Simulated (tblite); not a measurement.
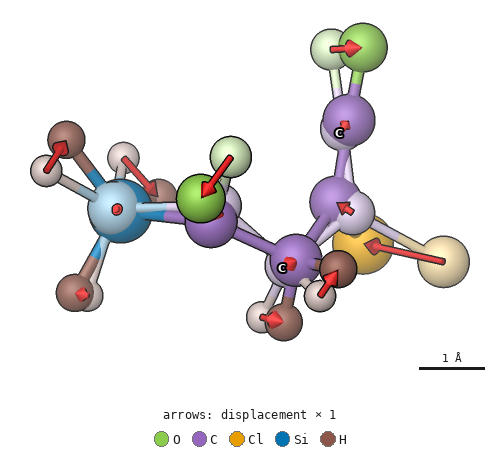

This is a relaxation of C$_{4}$H$_{5}$ClO$_{2}$Si. The starting structure is drawn faded, the final one solid; red arrows show the displacements, at their true length. The two geometries are superimposed by the best rigid fit.

Style: ball-and-stick. Shown face on.

All numbers below come from GFN2-xTB geometry optimisation, gas phase (tblite). 

**Which element moves most?**

Chlorine: up to 1.62 Å, against 0.89 Å for oxygen.

**What did the optimiser do to the structure, and how much energy did it gain?**

The atom that moves furthest after the best rigid fit is the Cl atom (1.62 Å). Largest moves by element: Cl 1.62 Å, O 0.89 Å, H 0.87 Å, C 0.35 Å, Si 0.21 Å. Near-neighbour distances that change, for instance: C–O 1.249 → 1.161 Å, C–Si 1.870 → 1.926 Å, C–H 1.127 → 1.094 Å, C–C 1.498 → 1.527 Å. Among the angles between lasting bonds that change: C–Si–H 112.7° → 105.4°, C–C–C 118.9° → 125.5°, C–C–Cl 121.2° → 115.3°. Among other motions, groups turn about C–C by about 50°, C–Si by about 45°, C–C by about 40°. The energy falls by 13.1 kcal/mol in 103 geometry steps. Cost: 0.81 s on 1 thread of AMD EPYC 7R43 64-Core Processor, on a shared host.
